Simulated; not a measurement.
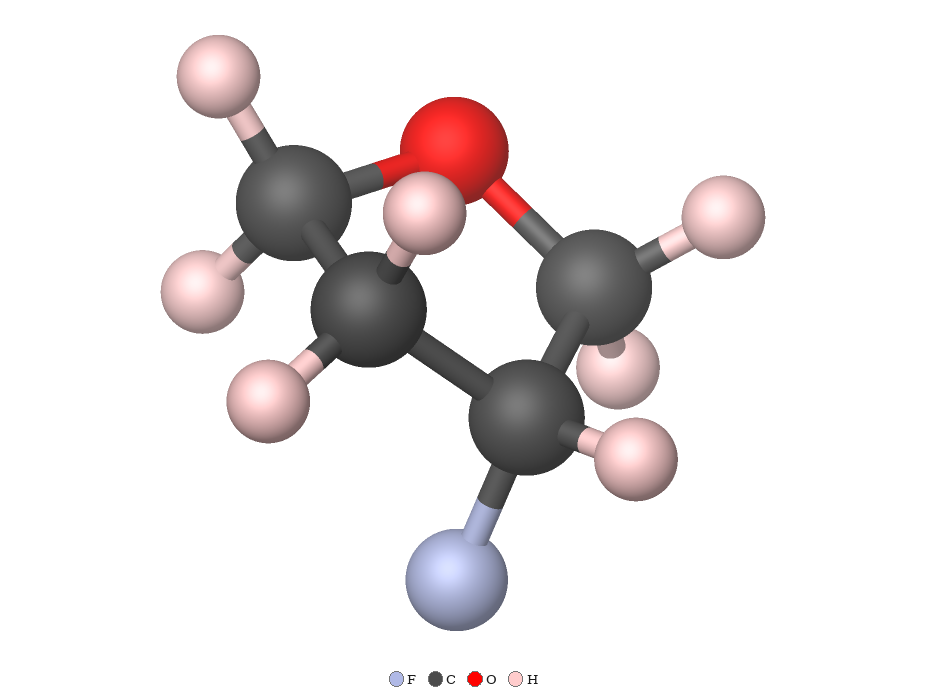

The structure as it stands in the input.

Input:

```yaml
crystal:
  periodic: [false, false, false]
  atoms:
    - {symbol: F, position_ang: [-0.753469, 0.951388, 1.574361]}
    - {symbol: C, position_ang: [-0.852266, 0.539293, 0.248548]}
    - {symbol: C, position_ang: [-0.534495, -0.938903, 0.160251]}
    - {symbol: C, position_ang: [0.981779, -0.910895, 0.081057]}
    - {symbol: O, position_ang: [1.275206, 0.205315, -0.740056]}
    - {symbol: C, position_ang: [0.260307, 1.180012, -0.569356]}
    - {symbol: H, position_ang: [-1.854323, 0.807771, -0.091123]}
    - {symbol: H, position_ang: [-0.955691, -1.348791, -0.761560]}
    - {symbol: H, position_ang: [-0.935673, -1.489546, 1.011112]}
    - {symbol: H, position_ang: [1.420982, -0.785075, 1.079845]}
    - {symbol: H, position_ang: [1.417503, -1.796122, -0.384415]}
    - {symbol: H, position_ang: [0.643095, 2.057591, -0.037190]}
    - {symbol: H, position_ang: [-0.092452, 1.493160, -1.556674]}
basis:
  gaussian: {orbitals: def2-SVP}
magnetization: {spin_polarized: true, initial_magnetization: 0}
hamiltonian: {xc: {name: BLYP}}
md: {timestep: 1 fs, n_steps: 50, ensemble: nvt_nose_hoover, temperature: 500, initial_velocities: maxwell_boltzmann, seed: 406}
```

Command:

```sh
dft run in.yaml --threads 4 --pin off --events-out ev --progress --plain --max-ram 10444MiB
```

Output (its end):

```
mean field -9015.22132696 eV, -331.3032730294 hartree, gradient 1.6e-5 eV, S^2 0.000000; 1 other end points of the search recorded, 0 dependent functions left out
the calculation of the forces begins
reference -9015.22161727 eV, -331.3032836980 hartree; 24, 24 occupied and 95, 95 virtual orbitals, 1329 factors
md step    50: t =    50.00 fs  T =   251.4 K  F+E_penalty+E_count = -9015.22132696 eV  E_kin = 0.357516 eV  conserved = -9014.90595965 eV  (32 SCF iters)
Total energy: -9015.22161727 eV, -331.3032836980 hartree
Atom 0 at    -0.569585     0.945816     1.572601 Å, force     0.114789    -0.203326     0.249263 eV/Å
Atom 1 at    -0.882184     0.555216     0.267302 Å, force    -0.790078     0.526675    -0.437346 eV/Å
Atom 2 at    -0.623057    -0.960987     0.043491 Å, force     0.075538    -0.065486    -0.521976 eV/Å
Atom 3 at     0.963540    -0.966101     0.100431 Å, force     0.336881     0.429220     1.714598 eV/Å
Atom 4 at     1.310386     0.334686    -0.494952 Å, force     0.217656    -0.438992     0.015764 eV/Å
Atom 5 at     0.122596     1.106499    -0.714389 Å, force     0.430692     0.520395    -0.767863 eV/Å
Atom 6 at    -1.903553     0.995897     0.062895 Å, force     0.269886    -0.775186    -0.029736 eV/Å
Atom 7 at    -0.880680    -1.181241    -1.041092 Å, force    -0.157798     0.015133     0.851885 eV/Å
Atom 8 at    -1.258635    -1.612689     0.703126 Å, force     0.766357     0.129991    -0.131280 eV/Å
Atom 9 at     1.362237    -0.988692     1.239802 Å, force    -0.749658     0.005172    -2.015551 eV/Å
Atom 10 at     1.525585    -1.771691    -0.467830 Å, force    -0.720989     0.418625     0.315653 eV/Å
Atom 11 at     0.341349     2.213551    -0.672492 Å, force     0.041026    -0.625600     0.422853 eV/Å
Atom 12 at    -0.296999     0.942669    -1.756420 Å, force     0.165698     0.063379     0.333736 eV/Å
Dipole moment:    -0.340011    -0.205691    -0.236163 e Å
```

Self-consistency was reached.

Time and hardware: a run of the calculation behind this (13 atoms in its input) took 2.3 min of wall time on 4 threads of AMD EPYC 7R43. The host was shared, and the program was a development build.
